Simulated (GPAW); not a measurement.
# Geometry relaxation, with input and output: C$_{2}$HF$_{2}$N (part 1 of 5)

System: C$_{2}$HF$_{2}$N.
Method: RPBE/dzp, RKS, dispersion D3(0), scalar-relativistic datasets (GPAW 26.7.0).

The atoms were displaced at random from an optimised geometry.

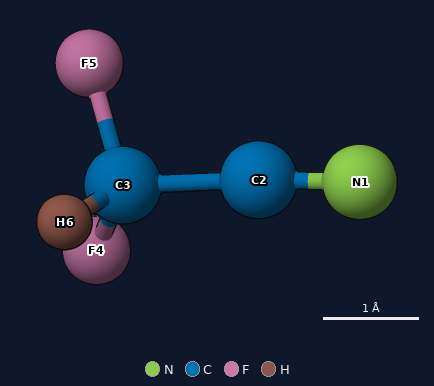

Figure 1. The structure as given in the input (ball-and-stick view, seen at a tilt; atoms are numbered from 1 in the order of the input).

Input (calc.py)
```python
from ase.calculators.mixing import SumCalculator
from ase.io import read, write
from ase.optimize import FIRE2
from dftd3.ase import DFTD3
from gpaw import GPAW
from gpaw.utilities.adjust_cell import adjust_cell

# Atomic positions
system = read('molecule.sdf')
adjust_cell(system, 5.0, h=0.18)

# GPAW settings
dft = GPAW(mode='lcao',
           maxiter=120,
           h=0.18,
           basis='dzp',
           symmetry='off',
           xc='RPBE',
           txt='-')
system.calc = SumCalculator([DFTD3(method='RPBE', damping='d3zero'), dft])

opt = FIRE2(system, trajectory='molecule.traj')
converged = opt.run(fmax=0.05, steps=100)
print('Converged:', converged)
print(f'Final energy: {system.get_potential_energy():.5f} eV')
print(f'r(C1-N0) = {system.get_distance(1, 0):.4f} Ang')
print(f'r(C2-C1) = {system.get_distance(2, 1):.4f} Ang')
write('relaxed.xyz', system)
```

File molecule.sdf
```

     RDKit          3D

  6  5  0  0  0  0  0  0  0  0999 V2000
    1.1190   -1.6673    0.5891 N   0  0  0  0  0  0  0  0  0  0  0  0
    0.5497   -0.7809    0.3062 C   0  0  0  0  0  0  0  0  0  0  0  0
   -0.2868    0.3748   -0.0387 C   0  0  0  0  0  0  0  0  0  0  0  0
   -1.4240    0.0680   -0.5899 F   0  0  0  0  0  0  0  0  0  0  0  0
    0.3895    1.0383   -1.0330 F   0  0  0  0  0  0  0  0  0  0  0  0
   -0.4776    1.0377    0.8422 H   0  0  0  0  0  0  0  0  0  0  0  0
  2  1  3  0
  3  2  1  0
  4  3  1  0
  5  3  1  0
  6  3  1  0
M  END
$$$$
```

Run on 1 thread of Arm Neoverse V2, 24 GiB of memory available, shared host.

Run as:
```bash
python calc.py > calc.log
```

Output
```
__  _  _
 | _ |_)|_||  |
 |__||  | ||/\| - 26.7.0

units:  Angstrom and eV
cores:  1
OpenMP: False

Versions:
  Python: 3.12.14
  ASE:    3.29.0
  Numpy:  2.5.5
  Scipy:  1.18.1
  Libxc:  7.0.0

        _gpaw.cpython-312-aarch64-linux-gnu.so

Input parameters:
  mode=LCAO(),
  basis={'default': 'dzp'},
  h=0.18,
  maxiter=120,
  symmetry=Symmetry(point_group=False, time_reversal=False),
  xc=XC(name='RPBE')
         .-------------------------------.
        /|                               |
       / |                               |
      /  |                               |
     /   |                               |
    /    |                               |
   /     |                               |
  /      |                               |
 *       |                               |
 |       |                               |
 |       |           H                   |
 |       |           CCN                 |
 |       |        F    F                 |
 |       |                               |
 |       |                               |
 |       .-------------------------------.
 |      /                               /
 |     /                               /
 |    /                               /
 |   /                               /
 |  /                               /
 | /                               /
 |/                               /
 *-------------------------------*

Atoms  # Å, Bohr magnetons
|   | symbol |        x |        y |        z |    initial magnetic moments |
|---|--------|----------|----------|----------|-----------------------------|
| 0 |      N | 7.751500 | 5.127200 | 6.804500 | ( 0.0000,  0.0000,  0.0000) |
| 1 |      C | 7.182200 | 6.013600 | 6.521600 | ( 0.0000,  0.0000,  0.0000) |
| 2 |      C | 6.345700 | 7.169300 | 6.176700 | ( 0.0000,  0.0000,  0.0000) |
| 3 |      F | 5.208500 | 6.862500 | 5.625500 | ( 0.0000,  0.0000,  0.0000) |
| 4 |      F | 7.022000 | 7.832800 | 5.182400 | ( 0.0000,  0.0000,  0.0000) |
| 5 |      H | 6.154900 | 7.832200 | 7.057600 | ( 0.0000,  0.0000,  0.0000) |

Unit cell  # Å
| periodic |         x |         y |         z |   lengths |    angles |
|----------|-----------|-----------|-----------|-----------|-----------|
|       no | 12.960000 |  0.000000 |  0.000000 | 12.960000 | 90.000000 |
|       no |  0.000000 | 12.960000 |  0.000000 | 12.960000 | 90.000000 |
|       no |  0.000000 |  0.000000 | 12.240000 | 12.240000 | 90.000000 |

Number of symmetries: 1
Symmetry operations  # r_c * U_cc + t_c -> r_c
|   | kind |            matrix            |
|---|------|------------------------------|
| 0 |  E   |  1, 0, 0,  0, 1, 0,  0, 0, 1 |

BZ-sampling:
  Number of BZ points: 1
  Number of IBZ points: 1

  Monkhorst-Pack size: [1, 1, 1]
  Monkhorst-Pack shift: [0, 0, 0]

K-points  # in reciprocal-cell coordinates
|   |                                coordinates |     weight |
|---|--------------------------------------------|------------|
| 0 | (  0.00000000,   0.00000000,   0.00000000) | 1.00000000 |

basis functions: 70
Spin-components: 1 (collinear spins)
Bands:           21
Projectors:      28
Spin-degeneracy: 2
Datatype:        <class 'float'>

  Storage: CPU
  Wave functions: 11_760 bytes (11_760 per core)

Parallelization:
  kpt:    1
  domain: 1
  band:   1

Density:
  Valence electrons: 28.0
  Components: 1
  Grid points: [72 72 68]
  Charge: 0.0  # |e|

Potential:
  Grid points: [72 72 68]

species:
  N:
    name:    Nitrogen
    Z:       7.0
    valence: 5
    core:    2
    charge:  0.0  # [|e|]
    file:    N.RPBE.gz
    compensation charges:
      type: gauss
      rc: 0.18  # [Å]
      lmax: 2
    cutoffs:
      filter: 1.11  # [Å]
      core: 0.96  # [Å]
    projectors
    | kind |    occ | energy [eV] | rcut [Å] |
    |------|--------|-------------|----------|
    |   2s |  2.000 |     -18.658 |    0.603 |
    |   2p |  3.000 |      -7.050 |    0.529 |
    |    s |        |       8.553 |    0.603 |
    |    p |        |      20.161 |    0.529 |
    |    d |        |       0.000 |    0.577 |

    LCAO basis set for N:
      Name: dzp
      File: N.dzp.basis.gz
      Number of radial functions: 5
      Number of spherical harmonics: 13
        l=0, rc=4.8594 Bohr: 2s-sz confined orbital
        l=1, rc=6.0625 Bohr: 2p-sz confined orbital
        l=0, rc=2.6094 Bohr: 2s-dz split-valence wave
        l=1, rc=3.2656 Bohr: 2p-dz split-valence wave
        l=2, rc=6.0625 Bohr: d-type Gaussian polarization
      Number of RI-basis functions 0

  C:
    name:    Carbon
    Z:       6.0
    valence: 4
    core:    2
    charge:  0.0  # [|e|]
    file:    C.RPBE.gz
    compensation charges:
      type: gauss
      rc: 0.20  # [Å]
      lmax: 2
    cutoffs:
      filter: 1.14  # [Å]
      core: 1.14  # [Å]
    projectors
    | kind |    occ | energy [eV] | rcut [Å] |
    |------|--------|-------------|----------|
    |   2s |  2.000 |     -13.815 |    0.635 |
    |   2p |  2.000 |      -5.254 |    0.635 |
    |    s |        |      13.396 |    0.635 |
    |    p |        |      21.957 |    0.635 |
    |    d |        |       0.000 |    0.635 |

    LCAO basis set for C:
      Name: dzp
      File: C.dzp.basis.gz
      Number of radial functions: 5
      Number of spherical harmonics: 13
        l=0, rc=5.5469 Bohr: 2s-sz confined orbital
        l=1, rc=6.6719 Bohr: 2p-sz confined orbital
        l=0, rc=3.0312 Bohr: 2s-dz split-valence wave
        l=1, rc=3.7500 Bohr: 2p-dz split-valence wave
        l=2, rc=6.6719 Bohr: d-type Gaussian polarization
      Number of RI-basis functions 0

  F:
    name:    Fluorine
    Z:       9.0
    valence: 7
    core:    2
    charge:  0.0  # [|e|]
    file:    F.RPBE.gz
    compensation charges:
      type: gauss
      rc: 0.20  # [Å]
      lmax: 2
    cutoffs:
      filter: 1.14  # [Å]
      core: 0.74  # [Å]
    projectors
    | kind |    occ | energy [eV] | rcut [Å] |
    |------|--------|-------------|----------|
    |   2s |  2.000 |     -29.979 |    0.635 |
    |   2p |  5.000 |     -11.057 |    0.635 |
    |    s |        |      -2.768 |    0.635 |
    |    p |        |      16.154 |    0.635 |
    |    d |        |       0.000 |    0.635 |

    LCAO basis set for F:
      Name: dzp
      File: F.dzp.basis.gz
      Number of radial functions: 5
      Number of spherical harmonics: 13
        l=0, rc=3.8594 Bohr: 2s-sz confined orbital
        l=1, rc=4.8750 Bohr: 2p-sz confined orbital
        l=0, rc=2.0156 Bohr: 2s-dz split-valence wave
        l=1, rc=2.6094 Bohr: 2p-dz split-valence wave
        l=2, rc=4.8750 Bohr: d-type Gaussian polarization
      Number of RI-basis functions 0

  H:
    name:    Hydrogen
    Z:       1.0
    valence: 1
    core:    0
    charge:  0.0  # [|e|]
    file:    H.RPBE.gz
    compensation charges:
      type: gauss
      rc: 0.15  # [Å]
      lmax: 2
    cutoffs:
      filter: 0.85  # [Å]
      core: 0.53  # [Å]
    projectors
    | kind |    occ | energy [eV] | rcut [Å] |
    |------|--------|-------------|----------|
    |   1s |  1.000 |      -6.572 |    0.476 |
    |    s |        |      20.639 |    0.476 |
    |    p |        |       0.000 |    0.476 |

    LCAO basis set for H:
      Name: dzp
      File: H.dzp.basis.gz
      Number of radial functions: 3
      Number of spherical harmonics: 5
        l=0, rc=6.4219 Bohr: 1s-sz confined orbital
        l=0, rc=3.6094 Bohr: 1s-dz split-valence wave
        l=1, rc=6.4219 Bohr: p-type Gaussian polarization
      Number of RI-basis functions 0

Reference energy: -8987.817145  # eV

eigensolver:
  <gpaw.new.lcao.eigensolver.LCAOEigensolver object at 0xf16724166300>
density mixing:
  MSR1-Mixer
  Pratt-step length: 0.05
  Maximum mixing coefficient: 0.75
  Old densities: 10
  SVD Regularization: 0.005
  Good broyden scale: 1.0
  Trust region scale: 1.0
  Backstep threshold: 4.0
  History deletion threshold: 6.0
  Fourier metric: weight=20.0, sigma=0.015

occupation numbers:
  # Zero width

FastPoissonSolver using
    Stencil: 6*3+1=19 point O(h^6) finite-difference Laplacian
    FFT axes: []
    FST axes: [np.int64(2), np.int64(0), np.int64(1)]

xc functional:
  name: RPBE with 2 nearest neighbor stencil
interpolation: tri-quintic # 5. degree polynomial

         .-------------------------------.
        /|                               |
       / |                               |
      /  |                               |
     /   |                               |
    /    |                               |
   /     |                               |
  /      |                               |
 *       |                               |
 |       |                               |
 |       |           H                   |
 |       |           CCN                 |
 |       |        F    F                 |
 |       |                               |
 |       |                               |
 |       .-------------------------------.
 |      /                               /
 |     /                               /
 |    /                               /
 |   /                               /
 |  /                               /
 | /                               /
 |/                               /
 *-------------------------------*

Atoms  # Å, Bohr magnetons
|   | symbol |        x |        y |        z |    initial magnetic moments |
|---|--------|----------|----------|----------|-----------------------------|
| 0 |      N | 7.751500 | 5.127200 | 6.804500 | ( 0.0000,  0.0000,  0.0000) |
| 1 |      C | 7.182200 | 6.013600 | 6.521600 | ( 0.0000,  0.0000,  0.0000) |
| 2 |      C | 6.345700 | 7.169300 | 6.176700 | ( 0.0000,  0.0000,  0.0000) |
| 3 |      F | 5.208500 | 6.862500 | 5.625500 | ( 0.0000,  0.0000,  0.0000) |
| 4 |      F | 7.022000 | 7.832800 | 5.182400 | ( 0.0000,  0.0000,  0.0000) |
| 5 |      H | 6.154900 | 7.832200 | 7.057600 | ( 0.0000,  0.0000,  0.0000) |

Unit cell  # Å
| periodic |         x |         y |         z |   lengths |    angles |
|----------|-----------|-----------|-----------|-----------|-----------|
|       no | 12.960000 |  0.000000 |  0.000000 | 12.960000 | 90.000000 |
|       no |  0.000000 | 12.960000 |  0.000000 | 12.960000 | 90.000000 |
|       no |  0.000000 |  0.000000 | 12.240000 | 12.240000 | 90.000000 |

Number of symmetries: 1
Symmetry operations  # r_c * U_cc + t_c -> r_c
|   | kind |            matrix            |
|---|------|------------------------------|
| 0 |  E   |  1, 0, 0,  0, 1, 0,  0, 0, 1 |

BZ-sampling:
  Number of BZ points: 1
  Number of IBZ points: 1

  Monkhorst-Pack size: [1, 1, 1]
  Monkhorst-Pack shift: [0, 0, 0]

K-points  # in reciprocal-cell coordinates
|   |                                coordinates |     weight |
|---|--------------------------------------------|------------|
| 0 | (  0.00000000,   0.00000000,   0.00000000) | 1.00000000 |

basis functions: 70
Spin-components: 1 (collinear spins)
Bands:           21
Projectors:      28
Spin-degeneracy: 2
Datatype:        <class 'float'>

  Storage: CPU
  Wave functions: 11_760 bytes (11_760 per core)

Parallelization:
  kpt:    1
  domain: 1
  band:   1

Density:
  Valence electrons: 28.0
  Components: 1
  Grid points: [72 72 68]
  Charge: 0.0  # |e|

Potential:
  Grid points: [72 72 68]

species:
  N:
    name:    Nitrogen
    Z:       7.0
    valence: 5
    core:    2
    charge:  0.0  # [|e|]
    file:    N.RPBE.gz
    compensation charges:
      type: gauss
      rc: 0.18  # [Å]
      lmax: 2
    cutoffs:
      filter: 1.11  # [Å]
      core: 0.96  # [Å]
    projectors
    | kind |    occ | energy [eV] | rcut [Å] |
    |------|--------|-------------|----------|
    |   2s |  2.000 |     -18.658 |    0.603 |
    |   2p |  3.000 |      -7.050 |    0.529 |
    |    s |        |       8.553 |    0.603 |
    |    p |        |      20.161 |    0.529 |
    |    d |        |       0.000 |    0.577 |

    LCAO basis set for N:
      Name: dzp
      File: N.dzp.basis.gz
      Number of radial functions: 5
      Number of spherical harmonics: 13
        l=0, rc=4.8594 Bohr: 2s-sz confined orbital
        l=1, rc=6.0625 Bohr: 2p-sz confined orbital
        l=0, rc=2.6094 Bohr: 2s-dz split-valence wave
        l=1, rc=3.2656 Bohr: 2p-dz split-valence wave
        l=2, rc=6.0625 Bohr: d-type Gaussian polarization
      Number of RI-basis functions 0

  C:
    name:    Carbon
    Z:       6.0
    valence: 4
    core:    2
    charge:  0.0  # [|e|]
    file:    C.RPBE.gz
    compensation charges:
      type: gauss
      rc: 0.20  # [Å]
      lmax: 2
    cutoffs:
      filter: 1.14  # [Å]
      core: 1.14  # [Å]
    projectors
    | kind |    occ | energy [eV] | rcut [Å] |
    |------|--------|-------------|----------|
    |   2s |  2.000 |     -13.815 |    0.635 |
    |   2p |  2.000 |      -5.254 |    0.635 |
    |    s |        |      13.396 |    0.635 |
    |    p |        |      21.957 |    0.635 |
    |    d |        |       0.000 |    0.635 |

    LCAO basis set for C:
      Name: dzp
      File: C.dzp.basis.gz
      Number of radial functions: 5
      Number of spherical harmonics: 13
        l=0, rc=5.5469 Bohr: 2s-sz confined orbital
        l=1, rc=6.6719 Bohr: 2p-sz confined orbital
        l=0, rc=3.0312 Bohr: 2s-dz split-valence wave
        l=1, rc=3.7500 Bohr: 2p-dz split-valence wave
        l=2, rc=6.6719 Bohr: d-type Gaussian polarization
      Number of RI-basis functions 0

  F:
    name:    Fluorine
    Z:       9.0
    valence: 7
    core:    2
    charge:  0.0  # [|e|]
    file:    F.RPBE.gz
    compensation charges:
      type: gauss
      rc: 0.20  # [Å]
      lmax: 2
    cutoffs:
      filter: 1.14  # [Å]
      core: 0.74  # [Å]
    projectors
    | kind |    occ | energy [eV] | rcut [Å] |
    |------|--------|-------------|----------|
    |   2s |  2.000 |     -29.979 |    0.635 |
    |   2p |  5.000 |     -11.057 |    0.635 |
    |    s |        |      -2.768 |    0.635 |
    |    p |        |      16.154 |    0.635 |
    |    d |        |       0.000 |    0.635 |

    LCAO basis set for F:
      Name: dzp
      File: F.dzp.basis.gz
      Number of radial functions: 5
      Number of spherical harmonics: 13
        l=0, rc=3.8594 Bohr: 2s-sz confined orbital
        l=1, rc=4.8750 Bohr: 2p-sz confined orbital
        l=0, rc=2.0156 Bohr: 2s-dz split-valence wave
        l=1, rc=2.6094 Bohr: 2p-dz split-valence wave
        l=2, rc=4.8750 Bohr: d-type Gaussian polarization
      Number of RI-basis functions 0

  H:
    name:    Hydrogen
    Z:       1.0
    valence: 1
    core:    0
    charge:  0.0  # [|e|]
    file:    H.RPBE.gz
    compensation charges:
      type: gauss
      rc: 0.15  # [Å]
      lmax: 2
    cutoffs:
      filter: 0.85  # [Å]
      core: 0.53  # [Å]
    projectors
    | kind |    occ | energy [eV] | rcut [Å] |
    |------|--------|-------------|----------|
    |   1s |  1.000 |      -6.572 |    0.476 |
    |    s |        |      20.639 |    0.476 |
    |    p |        |       0.000 |    0.476 |

    LCAO basis set for H:
      Name: dzp
      File: H.dzp.basis.gz
      Number of radial functions: 3
      Number of spherical harmonics: 5
        l=0, rc=6.4219 Bohr: 1s-sz confined orbital
        l=0, rc=3.6094 Bohr: 1s-dz split-valence wave
        l=1, rc=6.4219 Bohr: p-type Gaussian polarization
      Number of RI-basis functions 0

Reference energy: -8987.817145  # eV

eigensolver:
  <gpaw.new.lcao.eigensolver.LCAOEigensolver object at 0xf16719e7f380>
density mixing:
  MSR1-Mixer
  Pratt-step length: 0.05
  Maximum mixing coefficient: 0.75
  Old densities: 10
  SVD Regularization: 0.005
  Good broyden scale: 1.0
  Trust region scale: 1.0
  Backstep threshold: 4.0
  History deletion threshold: 6.0
  Fourier metric: weight=20.0, sigma=0.015

occupation numbers:
  # Zero width

FastPoissonSolver using
    Stencil: 6*3+1=19 point O(h^6) finite-difference Laplacian
    FFT axes: []
    FST axes: [np.int64(2), np.int64(0), np.int64(1)]

xc functional:
  name: RPBE with 2 nearest neighbor stencil
interpolation: tri-quintic # 5. degree polynomial

Initialization done in: 4.801 s

convergence criteria:
- Maximum [total energy] change in last 3 cyles: 0.0005 eV / valence electron
- Maximum integral of absolute [dens]ity change: 0.0001 electrons / valence electron
- Maximum integral of absolute [eigenst]ate change: 4e-08 eV^2 / valence electron
maximum number of iterations: 120
```

Cost: the GPAW run behind this (6 atoms in its input) took 2.5 min on one thread of Arm Neoverse V2. The machine was shared, so the time is rough.
